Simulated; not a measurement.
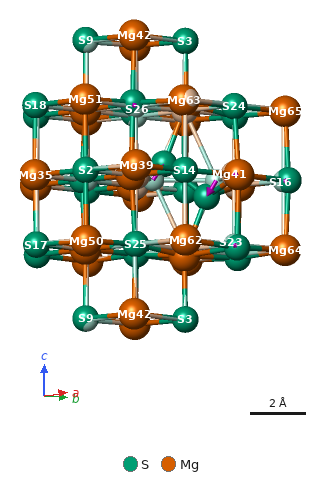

A relaxation of a defect cell of composition S33Mg32 (cell charge −2). The starting structure is drawn faded, the final one solid; purple arrows show the displacements, at their true length.

A ball-and-stick model of the atoms within 5.8 Å of the atom that moves most (axes of the cell of the calculation (origin shifted)), seen from a free direction.

The atoms of the start lie slightly off their symmetric places, so part of the fall in energy undoes that.

These are results of DFT, PBEsol, PAW, plane waves, not measurements. Settings: plane-wave cutoff 420 eV; k-point mesh 1 × 1 × 1; mesh shifted by (0.25, 0.25, 0.25); collinear spin; atoms relaxed in a fixed cell; force threshold 0.03 eV/Å; at most 80 steps.

What happened in the run?

Answer. After 8 geometry steps the energy has fallen by 5.203 eV per cell of the calculation. Largest force component: 6.6 eV/Å at the start, 0.01 eV/Å at the end. An S atom moves most: 0.72 Å along [1 1 2]. Largest moves by element: S 0.72 Å, Mg 0.26 Å. The cell stays as it was. Some distances before and after: Mg–S 2.833 → 3.510 Å, Mg–S 2.853 → 3.511 Å, S–S 2.470 → 3.086 Å, S–S 2.501 → 3.085 Å. Among the angles between lasting bonds that change: S–S–Mg 66.3° → 107.2°, Mg–S–Mg 142.0° → 111.3°, Mg–S–Mg 139.0° → 111.4°. The program noted that the starting moments weren't kept. The run may lie on a higher electronic state than the lowest, so the end point isn't shown to be the ground-state structure. The run took 11 s on 1 × NVIDIA GB200 with 8 threads of Arm Neoverse-V2, peak memory 1.9 GiB.

Limits of the set-up: the cell is charged, on a uniform background, and energies carry no finite-size correction.
